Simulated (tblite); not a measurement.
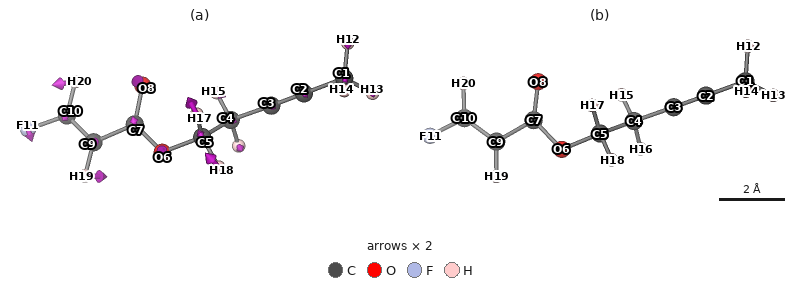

The structure of C8H9FO2 before (left) and after (right) a relaxation, at one scale. The purple arrows give the displacements, 2 times their true length.

Style: ball-and-stick. Shown at a tilt.

Computed with GFN2-xTB geometry optimisation, gas phase (tblite). 

What changed between the two?

Answer. The largest move after the best rigid fit is that of H19, 0.45 Å. Largest moves by element: H 0.45 Å, O 0.40 Å, F 0.21 Å, C 0.15 Å. Some distances before and after: C7–O8 1.256 → 1.206 Å, O6–C7 1.386 → 1.336 Å, C3–C4 1.495 → 1.450 Å, C10–F11 1.371 → 1.330 Å. Among the angles between lasting bonds that change: O6–C7–C9 117.3° → 110.5°, O8–C7–C9 118.4° → 125.0°, H12–C1–H14 114.3° → 108.9°. Groups turn about C5–O6 by about 25°. The energy falls by 11.9 kcal/mol in 95 geometry steps.

Timing: the GFN2-xTB geometry optimisation behind this (20 atoms in its input) needed 0.74 s of wall time on one thread of Intel Xeon Platinum 8488C, with a peak memory of 0.18 GiB. The host was shared with other jobs, which can slow a run.
